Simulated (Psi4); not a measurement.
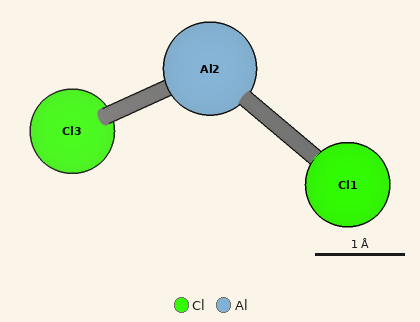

Figure 1. The structure (ball-and-stick view, seen at a tilt; atoms are numbered from 1 in the order of the input). Sticks mark near contacts.

Single-point calculation of AlCl₂

AlCl₂, multiplicity 2, SMILES [Cl][Al][Cl], computed with PBE/6-31G*, UKS (Psi4 1.11).

The geometry comes from this level: PBE0-D4/def2-TZVP.

The input (job.inp)
```
memory 1600 MB

molecule {
  0 2
  Cl     1.374800     0.868300     0.838700
  Al    -0.432100     0.520700    -0.177200
  Cl    -0.953600    -1.453800    -0.674700
  symmetry c1
}

set {
  basis 6-31G*
  reference uks
  puream true
  e_convergence 1e-09
  d_convergence 1e-08
  scf_type pk
  dft_radial_points 99
  dft_spherical_points 590
  maxiter 200
}

E, wfn = energy('pbe', return_wfn=True)
oeprop(wfn, 'MAYER_INDICES', 'MULLIKEN_CHARGES', 'WIBERG_LOWDIN_INDICES', title='PBE')
```

Launched with:
```bash
psi4 -n 1 job.inp job.out
```

Log
```
Psi4 1.11 release

   => Loading Basis Set <=

    Name: 6-31G*
    Role: ORBITAL
    Keyword: BASIS

         ---------------------------------------------------------
                                   SCF
                              UKS Reference
                        1 Threads,   1525 MiB Core
         ---------------------------------------------------------

  ==> Geometry <==

    Molecular point group: c1
    Full point group: Cs

    Geometry (in Angstrom), charge = 0, multiplicity = 2:

       Center              X                  Y                   Z               Mass
    ------------   -----------------  -----------------  -----------------  -----------------
         CL           1.575740678497     0.938876608324     0.000000000000    34.968852682000
         AL          -0.496897749138     0.589683068451     0.000000000000    26.981538530000
         CL          -1.192340459858    -1.393868843173    -0.000000000000    34.968852682000

  Running in c1 symmetry.

  Rotational constants: A =      0.75820  B =      0.07358  C =      0.06707 [cm^-1]
  Rotational constants: A =  22730.15952  B =   2205.78293  C =   2010.66384 [MHz]
  Nuclear repulsion =  153.526194826504110

  Charge       = 0
  Multiplicity = 2
  Electrons    = 47
  Nalpha       = 24
  Nbeta        = 23

  ==> Algorithm <==

  SCF Algorithm Type is PK.
  DIIS enabled.
  MOM disabled.
  Fractional occupation disabled.
  Guess Type is SAD.
  Energy threshold   = 1.00e-09
  Density threshold  = 1.00e-08
  Integral threshold = 1.00e-12

  ==> Primary Basis <==

  Basis Set: 6-31G*
    Blend: 6-31G*
    Number of shells: 24
    Number of basis functions: 54
    Number of Cartesian functions: 57
    Spherical Harmonics?: true
    Max angular momentum: 2

  ==> DFT Potential <==

   => LibXC <=

    Version 7.1.2

   => Composite Functional: PBE <=

    PBE GGA Exchange-Correlation Functional

    Deriv               =              1
    GGA                 =           TRUE
    Meta                =          FALSE

    Exchange Hybrid     =          FALSE
    MP2 Hybrid          =          FALSE

   => Exchange Functionals <=

    1.0000     XC_GGA_X_PBE

   => Correlation Functionals <=

    1.0000     XC_GGA_C_PBE

   => LibXC Density Thresholds  <==

    XC_GGA_C_PBE:  1.00E-12
    XC_GGA_X_PBE:  1.00E-15

   => Molecular Quadrature <=

    Radial Scheme          =       TREUTLER
    Pruning Scheme         =           NONE
    Nuclear Scheme         =       TREUTLER

    Blocking Scheme        =         OCTREE
    BS radius alpha        =              1
    Pruning alpha          =              1
    Radial Points          =             99
    Spherical Points       =            590
    Total Points           =         165259
    Total Blocks           =           1347
    Max Points             =            256
    Max Functions          =             52
    Weights Tolerance      =       1.00E-15

  ==> Integral Setup <==

  Using in-core PK algorithm.
   Calculation information:
      Number of atoms:                   3
      Number of AO shells:              24
      Number of primitives:             81
      Number of atomic orbitals:        57
      Number of basis functions:        54

      Integral cutoff                 1.00e-12
      Number of threads:                 1

  Performing in-core PK
  Using 2206710 doubles for integral storage.
  We computed 39375 shell quartets total.
  Whereas there are 45150 unique shell quartets.

  ==> DiskJK: Disk-Based J/K Matrices <==

    J tasked:                  Yes
    K tasked:                   No
    wK tasked:                  No
    Memory [MiB]:              949
    Schwarz Cutoff:          1E-12

  Cached 100.0% of DFT collocation blocks in 0.190 [GiB].

  Minimum eigenvalue in the overlap matrix is 3.2440142373E-02.
  Reciprocal condition number of the overlap matrix is 9.5628735211E-03.
    Using symmetric orthogonalization.

  ==> Pre-Iterations <==

  SCF Guess: Superposition of Atomic Densities via on-the-fly atomic UHF (no occupation information).

   -------------------------
    Irrep   Nso     Nmo
   -------------------------
     A         54      54
   -------------------------
    Total      54      54
   -------------------------

  ==> Iterations <==

                        Total Energy        Delta E     RMS |[F,P]|

   @UKS iter SAD: -1162.17504575947601   -1.16218e+03   0.00000e+00
   @UKS iter   1: -1162.27800843369505   -1.02963e-01   6.34141e-03 ADIIS/DIIS
   @UKS iter   2: -1162.23016668255354    4.78418e-02   8.10505e-03 ADIIS/DIIS
   @UKS iter   3: -1162.34982620101437   -1.19660e-01   1.59094e-03 ADIIS/DIIS
   @UKS iter   4: -1162.35528487874808   -5.45868e-03   1.95137e-04 ADIIS/DIIS
   @UKS iter   5: -1162.35534978178475   -6.49030e-05   3.87041e-05 DIIS
   @UKS iter   6: -1162.35535367936086   -3.89758e-06   8.55098e-06 DIIS
   @UKS iter   7: -1162.35535379692078   -1.17560e-07   1.85350e-06 DIIS
   @UKS iter   8: -1162.35535380534839   -8.42761e-09   1.30441e-07 DIIS
   @UKS iter   9: -1162.35535380539795   -4.95675e-11   1.04095e-07 DIIS
   @UKS iter  10: -1162.35535380541933   -2.13731e-11   3.45266e-08 DIIS
   @UKS iter  11: -1162.35535380542160   -2.27374e-12   1.24015e-09 DIIS
  Energy and wave function converged.

  ==> Post-Iterations <==

   Electrons on quadrature grid:
      Nalpha   =   24.0000012207 ; deviation = 1.221e-06
      Nbeta    =   23.0000012136 ; deviation = 1.214e-06
      Ntotal   =   47.0000024343 ; deviation = 2.434e-06

   @Spin Contamination Metric:   1.824596543E-03
   @S^2 Expected:                7.500000000E-01
   @S^2 Observed:                7.518245965E-01
   @S   Expected:                5.000000000E-01
   @S   Observed:                5.000000000E-01

    Orbital Energies [Eh]
    ---------------------

    Alpha Occupied:

       1A   -100.660789     2A   -100.660780     3A    -55.457532
       4A     -9.177196     5A     -9.177182     6A     -6.998595
       7A     -6.998568     8A     -6.993420     9A     -6.993403
      10A     -6.992666    11A     -6.992645    12A     -4.001880
      13A     -2.607395    14A     -2.604254    15A     -2.603109
      16A     -0.756832    17A     -0.746846    18A     -0.407291
      19A     -0.353494    20A     -0.315412    21A     -0.314637
      22A     -0.298911    23A     -0.291452    24A     -0.209433

    Alpha Virtual:

      25A     -0.098745    26A     -0.012646    27A     -0.003573
      28A      0.078408    29A      0.130360    30A      0.137444
      31A      0.159788    32A      0.315010    33A      0.315057
      34A      0.334261    35A      0.344531    36A      0.349050
      37A      0.429639    38A      0.434246    39A      0.451322
      40A      0.473993    41A      0.524683    42A      0.526780
      43A      0.562232    44A      0.599122    45A      0.794002
      46A      0.794590    47A      0.795050    48A      0.799695
      49A      0.828272    50A      0.858445    51A      0.890766
      52A      0.934298    53A      1.135225    54A      1.212864

    Beta Occupied:

       1A   -100.660060     2A   -100.660052     3A    -55.455411
       4A     -9.176480     5A     -9.176467     6A     -6.996774
       7A     -6.996745     8A     -6.993038     9A     -6.993020
      10A     -6.992006    11A     -6.991988    12A     -3.998372
      13A     -2.603941    14A     -2.600383    15A     -2.598962
      16A     -0.752768    17A     -0.742845    18A     -0.398236
      19A     -0.347284    20A     -0.311941    21A     -0.310376
      22A     -0.297592    23A     -0.289207

    Beta Virtual:

      24A     -0.153876    25A     -0.067392    26A      0.003091
      27A      0.019242    28A      0.094398    29A      0.147306
      30A      0.159139    31A      0.174299    32A      0.323813
      33A      0.327100    34A      0.349859    35A      0.381817
      36A      0.391373    37A      0.437811    38A      0.439476
      39A      0.456265    40A      0.482744    41A      0.531459
      42A      0.545128    43A      0.569037    44A      0.610216
      45A      0.795204    46A      0.796130    47A      0.797317
      48A      0.802014    49A      0.839570    50A      0.864279
      51A      0.900291    52A      0.942690    53A      1.144451
      54A      1.220226

    Final Occupation by Irrep:
              A
    DOCC [    23 ]
    SOCC [     1 ]
    NA   [    24 ]
    NB   [    23 ]

  @UKS Final Energy: -1162.35535380542160

   => Energetics <=

    Nuclear Repulsion Energy =            153.5261948265041099
    One-Electron Energy =               -1913.9524595814464192
    Two-Electron Energy =                 672.7633929357119769
    DFT Exchange-Correlation Energy =     -74.6924819861909839
    Empirical Dispersion Energy =           0.0000000000000000
    VV10 Nonlocal Energy =                  0.0000000000000000
    Total Energy =                      -1162.3553538054216006

  UHF NO Occupations:
  HONO-2 :   22  A 1.9997111
  HONO-1 :   23  A 1.9995105
  HONO-0 :   24  A 1.0000000
  LUNO+0 :   25  A 0.0004895
  LUNO+1 :   26  A 0.0002889
  LUNO+2 :   27  A 0.0000942
  LUNO+3 :   28  A 0.0000129

Computation Completed

Properties will be evaluated at   0.000000,   0.000000,   0.000000 [a0]

Properties computed using the SCF density matrix

 Multipole Moments:

 ------------------------------------------------------------------------------------
     Multipole            Electronic (a.u.)      Nuclear  (a.u.)        Total (a.u.)
 ------------------------------------------------------------------------------------

 L = 1.  Multiply by 2.5417464519 to convert [e a0] to [Debye]
 Dipole X            :         -0.4898219            0.1098554           -0.3799665
 Dipole Y            :          0.5814927           -0.1303686            0.4511240
 Dipole Z            :         -0.0000000           -0.0000000           -0.0000000
 Magnitude           :                                                    0.5898198

 ------------------------------------------------------------------------------------

	total time  =          7 seconds =       0.12 minutes

Properties will be evaluated at   0.000000,   0.000000,   0.000000 [a0]

Properties computed using the PBE density matrix

  Mulliken Charges: (a.u.)
   Center  Symbol    Alpha    Beta     Spin     Total
       1    CL     8.62937  8.56098  0.06839 -0.19036
       2    AL     6.74122  5.87801  0.86321  0.38077
       3    CL     8.62941  8.56101  0.06840 -0.19042

   Total alpha = 24.00000, Total beta = 23.00000, Total charge = -0.00000

  Mayer Bond Indices:

  Total Bond Index:
  Irrep: 1 Size: 3 x 3

                 1                   2                   3

    1     0.00000000000000     1.14978051069122     0.01771829318793
    2     1.14978051069122     0.00000000000000     1.14971317263804
    3     0.01771829318793     1.14971317263804     0.00000000000000

  Alpha Contribution:
  Irrep: 1 Size: 3 x 3

                 1                   2                   3

    1     0.00000000000000     0.51884698581824     0.00215107971254
    2     0.51884698581824     0.00000000000000     0.51880910010839
    3     0.00215107971254     0.51880910010839     0.00000000000000

  Beta Contribution:
  Irrep: 1 Size: 3 x 3

                 1                   2                   3

    1     0.00000000000000     0.63093352487298     0.01556721347539
    2     0.63093352487298     0.00000000000000     0.63090407252965
    3     0.01556721347539     0.63090407252965     0.00000000000000

  Atomic Valences:

 #  #
 Irrep: 1
      1:    1.167498803879147
      2:    2.299493683329255
      3:    1.167431465825968

  Wiberg Bond Indices using Orthogonal Lowdin Orbitals:

  Total Bond Index:
  Irrep: 1 Size: 3 x 3

                 1                   2                   3

    1     0.00000000000000     1.47850254352561     0.06009410667482
    2     1.47850254352561     0.00000000000000     1.47840224591874
    3     0.06009410667482     1.47840224591874     0.00000000000000

  Alpha Contribution:
  Irrep: 1 Size: 3 x 3

                 1                   2                   3

    1     0.00000000000000     0.72122234323669     0.02693708432505
    2     0.72122234323669     0.00000000000000     0.72116519870378
    3     0.02693708432505     0.72116519870378     0.00000000000000

  Beta Contribution:
  Irrep: 1 Size: 3 x 3

                 1                   2                   3

    1     0.00000000000000     0.75728020028892     0.03315702234977
    2     0.75728020028892     0.00000000000000     0.75723704721496
    3     0.03315702234977     0.75723704721496     0.00000000000000

  Atomic Valences:

 #  #
 Irrep: 1
      1:    1.538596650200427
      2:    2.956904789444355
      3:    1.538496352593560

    Psi4 run time: 0:00:07.63
```

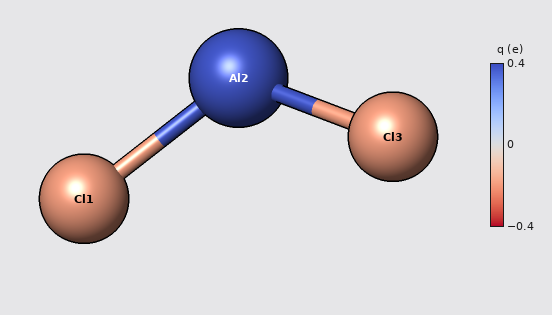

Figure 2. Mulliken charges, as the colour of each atom (ball-and-stick view, seen at an oblique angle; atoms are numbered from 1 in the order of the input). By element: Cl −0.19 and Al +0.38 e.

Key numbers

- outcome: converged
- total energy: −1162.355354 hartree
- basis functions: 54
- ⟨S²⟩: 0.752
- dipole moment: 1.50 D
- hardware: 1 thread of Intel Xeon @ 2.50GHz (Skylake/Cascade Lake), 96 GiB of memory available, shared host
- wall time: 9.3 s
- peak memory: 0.42 GiB
